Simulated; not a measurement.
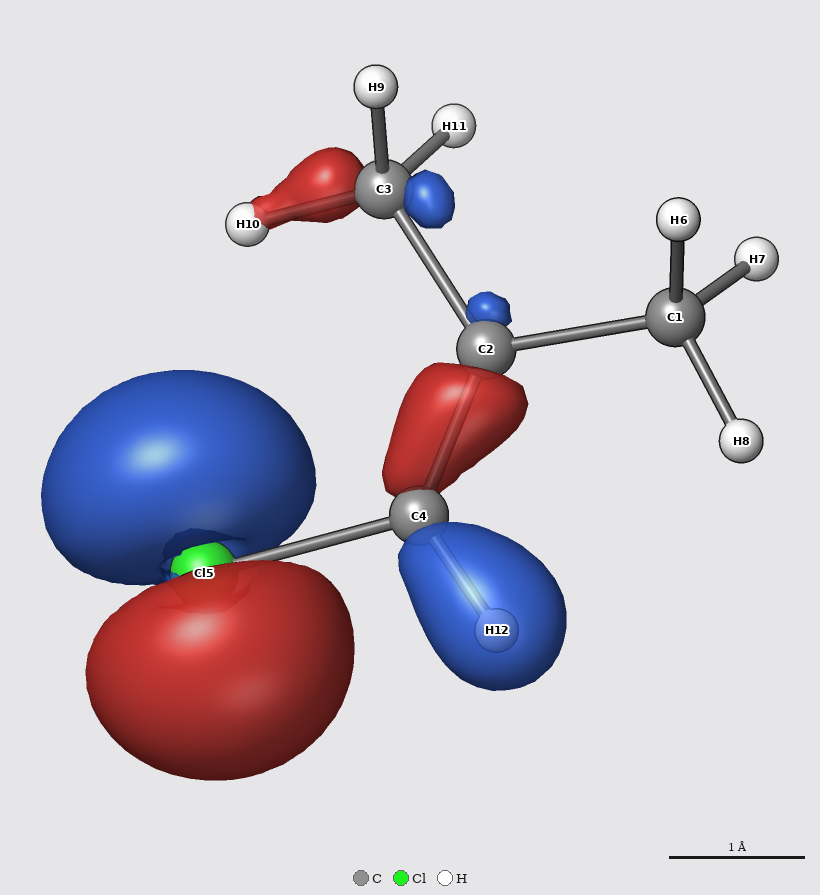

Figure. C4H7Cl (SMILES CC(C)=CCl). The HOMO−1 at ±0.15 Å⁻³ᐟ² (blue and red are the two phases), seen at a tilt.

Geometry: PBE0-D3(BJ)/def2-SVP.

All numbers below come from an electronic-structure code, isolated molecule in a Gaussian basis; Kohn-Sham density functional theory, functional PBE0.

```xyz
12

C    -0.0657    0.9486    0.4014
C     0.2037   -0.2745   -0.4229
C    -0.9891   -1.0268   -0.9179
C     1.4694   -0.6313   -0.6741
Cl    1.9358   -2.0129   -1.6069
H    -0.6534    0.6917    1.2988
H    -0.6634    1.6791   -0.1696
H     0.8599    1.4433    0.7276
H    -1.6120   -1.3609   -0.0713
H    -0.7032   -1.9049   -1.5101
H    -1.6248   -0.3746   -1.5398
H     2.3246   -0.0641   -0.3006
```

> Where does this orbital lie, and at what energy?

It lies mainly on Cl5 (about 80 %) and C4 (about 5 %); largely a lone pair of Cl5. Its energy is −8.70 eV.

Time and hardware: the run behind this (12 atoms in its input) took 17 s of wall time on 2 threads of Intel Xeon at 2.5 GHz (Skylake/Cascade Lake). The host was shared, so the time is rough. The program was a development build.
